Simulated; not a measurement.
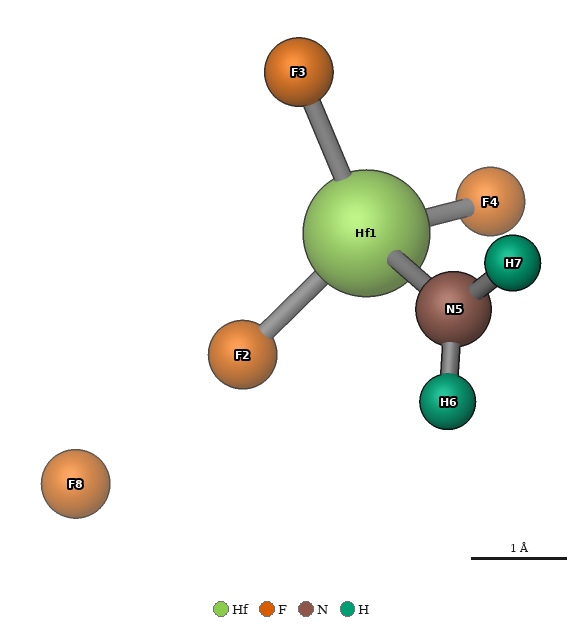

Figure 1. The structure as given in the input (ball-and-stick view, seen at a tilt; atoms are numbered from 1 in the order of the input). Sticks mark near contacts.

HfNH$_{2}$F$_{4}$: molecular dynamics (part 1 of 2)

HfNH$_{2}$F$_{4}$, multiplicity 2, computed with UKS PBE0/def2-SVP.

It belongs to a series of runs on one base structure; here: dynamics from the highest image of the converged band. Figures and captions count atoms from 1; the log counts them from 0 in places.

Output:
```
Engine: dft, aarch64-unknown-linux-gnu
Functional definition: PBE0
  parameter a = 0.25
  parameter kappa = 0.804
  parameter beta = 0.06672455060314922
  exchange = (1 - a)*pbe_x(kappa = kappa, mu = beta*pi^2/3) + a*exact_x
  correlation = pbe_c(beta = beta)
1162 factors; integrals over basis functions are off by at most 4.1e-4 eV
mean field evaluation 1: about -13668.7184 eV, gradient 5.4e1 eV
mean field evaluation 2: about -13623.5944 eV, gradient 1.1e2 eV
mean field evaluation 4: about -13679.3504 eV, gradient 5.6e0 eV
mean field evaluation 8: about -13679.5111 eV, gradient 7.9e-1 eV
mean field evaluation 16: about -13679.5133 eV, gradient 2.2e-3 eV
mean field evaluation 32: about -13679.5133 eV, gradient 1.8e-5 eV
mean field -13679.51332615 eV, -502.7128424289 hartree, gradient 4.2e-7 eV, S^2 0.751179; 4 other end points of the search recorded, 0 dependent functions left out
the calculation of the forces begins
reference -13679.51338243 eV, -502.7128444969 hartree; 29, 28 occupied and 83, 84 virtual orbitals, 1162 factors
md step     0: t =     0.00 fs  T =   100.0 K  F+E_penalty+E_count = -13679.51332615 eV  E_kin = 0.077556 eV  conserved = -13679.43577015 eV  (155 SCF iters)
these checks for a lower state are left out or cut short: starts, cluster_reference, orbital_swaps, neighbouring_geometries, increment
1162 factors; integrals over basis functions are off by at most 4.1e-4 eV
mean field evaluation 64: about -13679.5130 eV, gradient 1.5e-5 eV
mean field -13679.51299938 eV, -502.7128304204 hartree, gradient 6.2e-6 eV, S^2 0.751179; 0 other end points of the search recorded, 0 dependent functions left out
the calculation of the forces begins
reference -13679.51305567 eV, -502.7128324889 hartree; 29, 28 occupied and 83, 84 virtual orbitals, 1162 factors
md step     1: t =     0.50 fs  T =    99.6 K  F+E_penalty+E_count = -13679.51299938 eV  E_kin = 0.077234 eV  conserved = -13679.43576529 eV  (68 SCF iters)
[... from here on the SCF iterations and repeated set-up lines of each step are left out, up to the last step ...]
md step     2: t =     1.00 fs  T =    98.5 K  F+E_penalty+E_count = -13679.51211411 eV  E_kin = 0.076360 eV  conserved = -13679.43575403 eV  (68 SCF iters)
md step     3: t =     1.50 fs  T =    96.8 K  F+E_penalty+E_count = -13679.51084424 eV  E_kin = 0.075103 eV  conserved = -13679.43574087 eV  (67 SCF iters)
md step     4: t =     2.00 fs  T =    95.0 K  F+E_penalty+E_count = -13679.50939449 eV  E_kin = 0.073664 eV  conserved = -13679.43573062 eV  (67 SCF iters)
md step     5: t =     2.50 fs  T =    93.1 K  F+E_penalty+E_count = -13679.50792545 eV  E_kin = 0.072199 eV  conserved = -13679.43572649 eV  (67 SCF iters)
md step     6: t =     3.00 fs  T =    91.3 K  F+E_penalty+E_count = -13679.50650391 eV  E_kin = 0.070775 eV  conserved = -13679.43572869 eV  (68 SCF iters)
md step     7: t =     3.50 fs  T =    89.4 K  F+E_penalty+E_count = -13679.50509795 eV  E_kin = 0.069363 eV  conserved = -13679.43573474 eV  (68 SCF iters)
md step     8: t =     4.00 fs  T =    87.5 K  F+E_penalty+E_count = -13679.50361590 eV  E_kin = 0.067876 eV  conserved = -13679.43574039 eV  (67 SCF iters)
md step     9: t =     4.50 fs  T =    85.4 K  F+E_penalty+E_count = -13679.50197260 eV  E_kin = 0.066231 eV  conserved = -13679.43574153 eV  (68 SCF iters)
md step    10: t =     5.00 fs  T =    83.1 K  F+E_penalty+E_count = -13679.50015327 eV  E_kin = 0.064417 eV  conserved = -13679.43573610 eV  (68 SCF iters)
md step    11: t =     5.50 fs  T =    80.6 K  F+E_penalty+E_count = -13679.49824447 eV  E_kin = 0.062519 eV  conserved = -13679.43572535 eV  (68 SCF iters)
md step    12: t =     6.00 fs  T =    78.3 K  F+E_penalty+E_count = -13679.49641409 eV  E_kin = 0.060701 eV  conserved = -13679.43571353 eV  (69 SCF iters)
md step    13: t =     6.50 fs  T =    76.3 K  F+E_penalty+E_count = -13679.49484544 eV  E_kin = 0.059139 eV  conserved = -13679.43570598 eV  (68 SCF iters)
md step    14: t =     7.00 fs  T =    74.7 K  F+E_penalty+E_count = -13679.49365481 eV  E_kin = 0.057948 eV  conserved = -13679.43570649 eV  (69 SCF iters)
md step    15: t =     7.50 fs  T =    73.6 K  F+E_penalty+E_count = -13679.49283373 eV  E_kin = 0.057119 eV  conserved = -13679.43571521 eV  (68 SCF iters)
md step    16: t =     8.00 fs  T =    72.9 K  F+E_penalty+E_count = -13679.49224696 eV  E_kin = 0.056518 eV  conserved = -13679.43572849 eV  (96 SCF iters)
md step    17: t =     8.50 fs  T =    72.1 K  F+E_penalty+E_count = -13679.49168904 eV  E_kin = 0.055948 eV  conserved = -13679.43574067 eV  (97 SCF iters)
md step    18: t =     9.00 fs  T =    71.2 K  F+E_penalty+E_count = -13679.49097148 eV  E_kin = 0.055225 eV  conserved = -13679.43574694 eV  (97 SCF iters)
md step    19: t =     9.50 fs  T =    70.0 K  F+E_penalty+E_count = -13679.48999779 eV  E_kin = 0.054252 eV  conserved = -13679.43574533 eV  (97 SCF iters)
md step    20: t =    10.00 fs  T =    68.4 K  F+E_penalty+E_count = -13679.48879319 eV  E_kin = 0.053056 eV  conserved = -13679.43573756 eV  (94 SCF iters)
md step    21: t =    10.50 fs  T =    66.7 K  F+E_penalty+E_count = -13679.48747899 eV  E_kin = 0.051751 eV  conserved = -13679.43572775 eV  (96 SCF iters)
md step    22: t =    11.00 fs  T =    65.1 K  F+E_penalty+E_count = -13679.48620864 eV  E_kin = 0.050488 eV  conserved = -13679.43572046 eV  (97 SCF iters)
md step    23: t =    11.50 fs  T =    63.7 K  F+E_penalty+E_count = -13679.48509671 eV  E_kin = 0.049378 eV  conserved = -13679.43571871 eV  (95 SCF iters)
md step    24: t =    12.00 fs  T =    62.5 K  F+E_penalty+E_count = -13679.48417128 eV  E_kin = 0.048448 eV  conserved = -13679.43572285 eV  (96 SCF iters)
md step    25: t =    12.50 fs  T =    61.4 K  F+E_penalty+E_count = -13679.48336818 eV  E_kin = 0.047638 eV  conserved = -13679.43573053 eV  (98 SCF iters)
md step    26: t =    13.00 fs  T =    60.4 K  F+E_penalty+E_count = -13679.48256815 eV  E_kin = 0.046831 eV  conserved = -13679.43573764 eV  (98 SCF iters)
md step    27: t =    13.50 fs  T =    59.2 K  F+E_penalty+E_count = -13679.48166098 eV  E_kin = 0.045921 eV  conserved = -13679.43574006 eV  (98 SCF iters)
md step    28: t =    14.00 fs  T =    57.9 K  F+E_penalty+E_count = -13679.48061018 eV  E_kin = 0.044875 eV  conserved = -13679.43573542 eV  (98 SCF iters)
md step    29: t =    14.50 fs  T =    56.4 K  F+E_penalty+E_count = -13679.47948942 eV  E_kin = 0.043765 eV  conserved = -13679.43572440 eV  (99 SCF iters)
md step    30: t =    15.00 fs  T =    55.1 K  F+E_penalty+E_count = -13679.47847170 eV  E_kin = 0.042761 eV  conserved = -13679.43571068 eV  (97 SCF iters)
md step    31: t =    15.50 fs  T =    54.2 K  F+E_penalty+E_count = -13679.47777124 eV  E_kin = 0.042072 eV  conserved = -13679.43569960 eV  (103 SCF iters)
md step    32: t =    16.00 fs  T =    54.0 K  F+E_penalty+E_count = -13679.47756065 eV  E_kin = 0.041865 eV  conserved = -13679.43569569 eV  (99 SCF iters)
md step    33: t =    16.50 fs  T =    54.4 K  F+E_penalty+E_count = -13679.47790091 eV  E_kin = 0.042200 eV  conserved = -13679.43570047 eV  (98 SCF iters)
md step    34: t =    17.00 fs  T =    55.5 K  F+E_penalty+E_count = -13679.47871782 eV  E_kin = 0.043006 eV  conserved = -13679.43571169 eV  (102 SCF iters)
md step    35: t =    17.50 fs  T =    56.9 K  F+E_penalty+E_count = -13679.47983678 eV  E_kin = 0.044112 eV  conserved = -13679.43572448 eV  (111 SCF iters)
md step    36: t =    18.00 fs  T =    58.4 K  F+E_penalty+E_count = -13679.48105802 eV  E_kin = 0.045324 eV  conserved = -13679.43573379 eV  (68 SCF iters)
md step    37: t =    18.50 fs  T =    60.0 K  F+E_penalty+E_count = -13679.48223498 eV  E_kin = 0.046498 eV  conserved = -13679.43573675 eV  (69 SCF iters)
md step    38: t =    19.00 fs  T =    61.4 K  F+E_penalty+E_count = -13679.48331916 eV  E_kin = 0.047585 eV  conserved = -13679.43573379 eV  (68 SCF iters)
md step    39: t =    19.50 fs  T =    62.7 K  F+E_penalty+E_count = -13679.48435431 eV  E_kin = 0.048626 eV  conserved = -13679.43572809 eV  (68 SCF iters)
md step    40: t =    20.00 fs  T =    64.1 K  F+E_penalty+E_count = -13679.48542732 eV  E_kin = 0.049703 eV  conserved = -13679.43572391 eV  (69 SCF iters)
md step    41: t =    20.50 fs  T =    65.6 K  F+E_penalty+E_count = -13679.48660192 eV  E_kin = 0.050877 eV  conserved = -13679.43572463 eV  (69 SCF iters)
md step    42: t =    21.00 fs  T =    67.2 K  F+E_penalty+E_count = -13679.48786580 eV  E_kin = 0.052135 eV  conserved = -13679.43573129 eV  (69 SCF iters)
md step    43: t =    21.50 fs  T =    68.8 K  F+E_penalty+E_count = -13679.48911369 eV  E_kin = 0.053371 eV  conserved = -13679.43574225 eV  (66 SCF iters)
md step    44: t =    22.00 fs  T =    70.2 K  F+E_penalty+E_count = -13679.49017337 eV  E_kin = 0.054420 eV  conserved = -13679.43575374 eV  (74 SCF iters)
md step    45: t =    22.50 fs  T =    71.0 K  F+E_penalty+E_count = -13679.49086462 eV  E_kin = 0.055103 eV  conserved = -13679.43576134 eV  (70 SCF iters)
md step    46: t =    23.00 fs  T =    71.3 K  F+E_penalty+E_count = -13679.49106794 eV  E_kin = 0.055306 eV  conserved = -13679.43576182 eV  (70 SCF iters)
md step    47: t =    23.50 fs  T =    70.9 K  F+E_penalty+E_count = -13679.49077441 eV  E_kin = 0.055020 eV  conserved = -13679.43575475 eV  (69 SCF iters)
md step    48: t =    24.00 fs  T =    70.1 K  F+E_penalty+E_count = -13679.49009297 eV  E_kin = 0.054350 eV  conserved = -13679.43574276 eV  (69 SCF iters)
md step    49: t =    24.50 fs  T =    69.0 K  F+E_penalty+E_count = -13679.48920903 eV  E_kin = 0.053478 eV  conserved = -13679.43573067 eV  (69 SCF iters)
md step    50: t =    25.00 fs  T =    67.8 K  F+E_penalty+E_count = -13679.48830960 eV  E_kin = 0.052586 eV  conserved = -13679.43572333 eV  (73 SCF iters)
md step    51: t =    25.50 fs  T =    66.8 K  F+E_penalty+E_count = -13679.48750899 eV  E_kin = 0.051786 eV  conserved = -13679.43572304 eV  (70 SCF iters)
md step    52: t =    26.00 fs  T =    65.9 K  F+E_penalty+E_count = -13679.48681209 eV  E_kin = 0.051083 eV  conserved = -13679.43572877 eV  (85 SCF iters)
md step    53: t =    26.50 fs  T =    65.0 K  F+E_penalty+E_count = -13679.48613223 eV  E_kin = 0.050396 eV  conserved = -13679.43573634 eV  (73 SCF iters)
md step    54: t =    27.00 fs  T =    64.0 K  F+E_penalty+E_count = -13679.48535438 eV  E_kin = 0.049613 eV  conserved = -13679.43574097 eV  (73 SCF iters)
md step    55: t =    27.50 fs  T =    62.8 K  F+E_penalty+E_count = -13679.48440800 eV  E_kin = 0.048668 eV  conserved = -13679.43573980 eV  (71 SCF iters)
md step    56: t =    28.00 fs  T =    61.3 K  F+E_penalty+E_count = -13679.48331148 eV  E_kin = 0.047578 eV  conserved = -13679.43573318 eV  (69 SCF iters)
md step    57: t =    28.50 fs  T =    59.9 K  F+E_penalty+E_count = -13679.48216723 eV  E_kin = 0.046443 eV  conserved = -13679.43572431 eV  (74 SCF iters)
md step    58: t =    29.00 fs  T =    58.5 K  F+E_penalty+E_count = -13679.48111250 eV  E_kin = 0.045395 eV  conserved = -13679.43571755 eV  (73 SCF iters)
md step    59: t =    29.50 fs  T =    57.4 K  F+E_penalty+E_count = -13679.48025209 eV  E_kin = 0.044536 eV  conserved = -13679.43571634 eV  (72 SCF iters)
md step    60: t =    30.00 fs  T =    56.6 K  F+E_penalty+E_count = -13679.47960483 eV  E_kin = 0.043883 eV  conserved = -13679.43572174 eV  (72 SCF iters)
md step    61: t =    30.50 fs  T =    55.9 K  F+E_penalty+E_count = -13679.47908713 eV  E_kin = 0.043355 eV  conserved = -13679.43573202 eV  (70 SCF iters)
md step    62: t =    31.00 fs  T =    55.2 K  F+E_penalty+E_count = -13679.47853973 eV  E_kin = 0.042796 eV  conserved = -13679.43574340 eV  (72 SCF iters)
md step    63: t =    31.50 fs  T =    54.2 K  F+E_penalty+E_count = -13679.47778642 eV  E_kin = 0.042035 eV  conserved = -13679.43575161 eV  (69 SCF iters)
md step    64: t =    32.00 fs  T =    52.8 K  F+E_penalty+E_count = -13679.47670101 eV  E_kin = 0.040947 eV  conserved = -13679.43575355 eV  (73 SCF iters)
md step    65: t =    32.50 fs  T =    50.9 K  F+E_penalty+E_count = -13679.47525552 eV  E_kin = 0.039507 eV  conserved = -13679.43574859 eV  (68 SCF iters)
md step    66: t =    33.00 fs  T =    48.7 K  F+E_penalty+E_count = -13679.47352926 eV  E_kin = 0.037790 eV  conserved = -13679.43573896 eV  (72 SCF iters)
md step    67: t =    33.50 fs  T =    46.3 K  F+E_penalty+E_count = -13679.47167322 eV  E_kin = 0.035944 eV  conserved = -13679.43572889 eV  (118 SCF iters)
md step    68: t =    34.00 fs  T =    44.0 K  F+E_penalty+E_count = -13679.46984436 eV  E_kin = 0.034122 eV  conserved = -13679.43572263 eV  (86 SCF iters)
md step    69: t =    34.50 fs  T =    41.8 K  F+E_penalty+E_count = -13679.46813986 eV  E_kin = 0.032418 eV  conserved = -13679.43572234 eV  (72 SCF iters)
md step    70: t =    35.00 fs  T =    39.8 K  F+E_penalty+E_count = -13679.46656386 eV  E_kin = 0.030837 eV  conserved = -13679.43572700 eV  (73 SCF iters)
md step    71: t =    35.50 fs  T =    37.8 K  F+E_penalty+E_count = -13679.46504355 eV  E_kin = 0.029311 eV  conserved = -13679.43573292 eV  (73 SCF iters)
md step    72: t =    36.00 fs  T =    35.8 K  F+E_penalty+E_count = -13679.46348623 eV  E_kin = 0.027750 eV  conserved = -13679.43573573 eV  (112 SCF iters)
md step    73: t =    36.50 fs  T =    33.7 K  F+E_penalty+E_count = -13679.46184717 eV  E_kin = 0.026115 eV  conserved = -13679.43573263 eV  (98 SCF iters)
md step    74: t =    37.00 fs  T =    31.5 K  F+E_penalty+E_count = -13679.46017327 eV  E_kin = 0.024449 eV  conserved = -13679.43572377 eV  (101 SCF iters)
md step    75: t =    37.50 fs  T =    29.5 K  F+E_penalty+E_count = -13679.45860129 eV  E_kin = 0.022889 eV  conserved = -13679.43571208 eV  (98 SCF iters)
md step    76: t =    38.00 fs  T =    27.9 K  F+E_penalty+E_count = -13679.45731294 eV  E_kin = 0.021611 eV  conserved = -13679.43570181 eV  (102 SCF iters)
md step    77: t =    38.50 fs  T =    26.8 K  F+E_penalty+E_count = -13679.45646891 eV  E_kin = 0.020772 eV  conserved = -13679.43569663 eV  (104 SCF iters)
md step    78: t =    39.00 fs  T =    26.4 K  F+E_penalty+E_count = -13679.45615079 eV  E_kin = 0.020453 eV  conserved = -13679.43569826 eV  (99 SCF iters)
md step    79: t =    39.50 fs  T =    26.6 K  F+E_penalty+E_count = -13679.45633394 eV  E_kin = 0.020628 eV  conserved = -13679.43570588 eV  (103 SCF iters)
md step    80: t =    40.00 fs  T =    27.3 K  F+E_penalty+E_count = -13679.45689969 eV  E_kin = 0.021183 eV  conserved = -13679.43571661 eV  (101 SCF iters)
md step    81: t =    40.50 fs  T =    28.3 K  F+E_penalty+E_count = -13679.45767992 eV  E_kin = 0.021953 eV  conserved = -13679.43572671 eV  (124 SCF iters)
md step    82: t =    41.00 fs  T =    29.4 K  F+E_penalty+E_count = -13679.45851574 eV  E_kin = 0.022783 eV  conserved = -13679.43573298 eV  (72 SCF iters)
md step    83: t =    41.50 fs  T =    30.4 K  F+E_penalty+E_count = -13679.45930738 eV  E_kin = 0.023573 eV  conserved = -13679.43573406 eV  (72 SCF iters)
md step    84: t =    42.00 fs  T =    31.3 K  F+E_penalty+E_count = -13679.46003545 eV  E_kin = 0.024304 eV  conserved = -13679.43573097 eV  (72 SCF iters)
md step    85: t =    42.50 fs  T =    32.3 K  F+E_penalty+E_count = -13679.46074465 eV  E_kin = 0.025018 eV  conserved = -13679.43572680 eV  (71 SCF iters)
md step    86: t =    43.00 fs  T =    33.2 K  F+E_penalty+E_count = -13679.46149652 eV  E_kin = 0.025771 eV  conserved = -13679.43572515 eV  (73 SCF iters)
md step    87: t =    43.50 fs  T =    34.3 K  F+E_penalty+E_count = -13679.46231379 eV  E_kin = 0.026585 eV  conserved = -13679.43572836 eV  (72 SCF iters)
md step    88: t =    44.00 fs  T =    35.3 K  F+E_penalty+E_count = -13679.46314498 eV  E_kin = 0.027409 eV  conserved = -13679.43573609 eV  (71 SCF iters)
md step    89: t =    44.50 fs  T =    36.3 K  F+E_penalty+E_count = -13679.46386997 eV  E_kin = 0.028125 eV  conserved = -13679.43574535 eV  (72 SCF iters)
md step    90: t =    45.00 fs  T =    36.9 K  F+E_penalty+E_count = -13679.46434613 eV  E_kin = 0.028594 eV  conserved = -13679.43575195 eV  (73 SCF iters)
md step    91: t =    45.50 fs  T =    37.0 K  F+E_penalty+E_count = -13679.46447264 eV  E_kin = 0.028720 eV  conserved = -13679.43575265 eV  (72 SCF iters)
md step    92: t =    46.00 fs  T =    36.7 K  F+E_penalty+E_count = -13679.46424009 eV  E_kin = 0.028493 eV  conserved = -13679.43574682 eV  (72 SCF iters)
md step    93: t =    46.50 fs  T =    36.1 K  F+E_penalty+E_count = -13679.46374033 eV  E_kin = 0.028004 eV  conserved = -13679.43573666 eV  (72 SCF iters)
md step    94: t =    47.00 fs  T =    35.3 K  F+E_penalty+E_count = -13679.46313247 eV  E_kin = 0.027406 eV  conserved = -13679.43572607 eV  (72 SCF iters)
```

The PBE0/def2-SVP dynamics run behind this (8 atoms in its input) needed 7.5 min (wall time) on 4 threads of Arm Neoverse V2, with a peak memory of 0.38 GiB. The command was `dft run input.yaml --threads 4 --pin off --max-ram 5120MiB --backend cpu --events-out ev --progress --plain --runs-dir out`. The host was shared, so the time is rough. The program was a development build.
